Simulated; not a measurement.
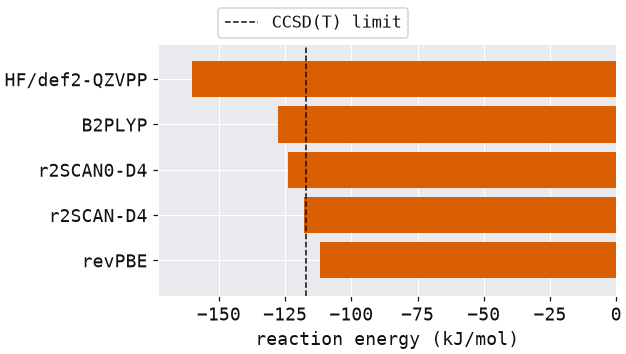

Electronic reaction energy of C₂H₆Cl₂Si (CC([SiH3])(Cl)Cl) + CdH₂O₂ ([OH][Cd][OH]) → CdSiH₄O₂ ([OH][Cd][O][SiH3]) + C₂H₄Cl₂ (CC(Cl)Cl) (SMILES in brackets) at several levels (functionals in def2-TZVPP unless a basis is named), isolated molecules at PBE0-D4 triple-zeta geometries, minima by their frequencies, no zero-point or thermal terms. The line is frozen-core CCSD(T) at the basis limit (MP2 extrapolated from triple and quadruple zeta, plus CCSD(T) less MP2 in a smaller set). B2PLYP holds a correlation term that converges slowly with the basis, so part of the distance to the limit is basis error. No dispersion term is added to B2PLYP and revPBE. Core potentials past Kr. The limit lies 5.9 kJ/mol from CCSD(T)/def2-TZVPP, so the line itself is uncertain by a part of that.

Question: What do zero-point energy and temperature add?

Answer: Zero-point change 5.6 kJ/mol; at 298.15 K and 1 bar the CCSD(T) limit plus thermal terms gives an enthalpy of reaction of −112.3 and a free energy of −121.7 kJ/mol (harmonic PBE0-D4 modes, ideal gas).

Question: Give the values.

Answer:
| level | kJ/mol | less CCSD(T) limit |
| --- | --- | --- |
| HF/def2-QZVPP | −160.1 | −43.0 |
| B2PLYP | −127.5 | −10.4 |
| r2SCAN0-D4 | −124.1 | −6.9 |
| r2SCAN-D4 | −117.9 | −0.8 |
| revPBE | −111.7 | 5.4 |
| CCSD(T) limit | −117.1 | 0.0 |

Note: outer-core shells are correlated without core-valence functions, which makes the correlated values less sure; one conformer of each flexible molecule.
